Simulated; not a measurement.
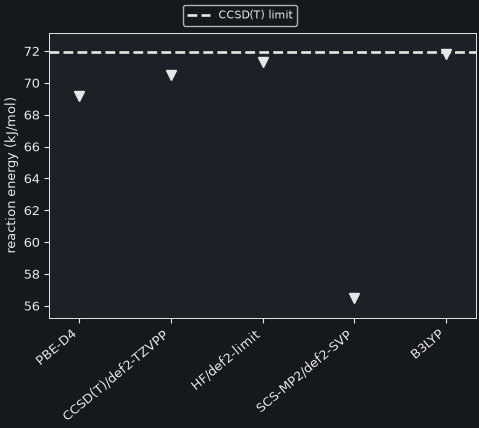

Electronic reaction energy of C₂H₉FSi₂ (C[SiH2]C[SiH2]F) → C₂H₉FSi₂ (F[SiH2]CC[SiH3]) (SMILES in brackets) at several levels (functionals in def2-TZVPP unless a basis is named), isolated molecules at PBE0-D4 triple-zeta geometries, minima by their frequencies, no zero-point or thermal terms. The line is frozen-core CCSD(T) at the basis limit (MP2 extrapolated from triple and quadruple zeta, plus CCSD(T) less MP2 in a smaller set). No dispersion term is added to B3LYP. The distance of CCSD(T)/def2-TZVPP and SCS-MP2/def2-SVP to the limit includes basis error.

**What do zero-point energy and temperature add?**

Zero-point change −1.7 kJ/mol; at 298.15 K and 1 bar the CCSD(T) limit plus thermal terms gives an enthalpy of reaction of 69.2 and a free energy of 72.3 kJ/mol (harmonic PBE0-D4 modes, ideal gas).

**Give the values.**

```csv
level,kJ/mol,less CCSD(T) limit
PBE-D4,69.2,−2.7
CCSD(T)/def2-TZVPP,70.5,−1.4
HF/def2-limit,71.3,−0.6
SCS-MP2/def2-SVP,56.5,−15.5
B3LYP,71.8,−0.1
CCSD(T) limit,71.9,0.0
```

Caveats: one conformer of each flexible molecule.
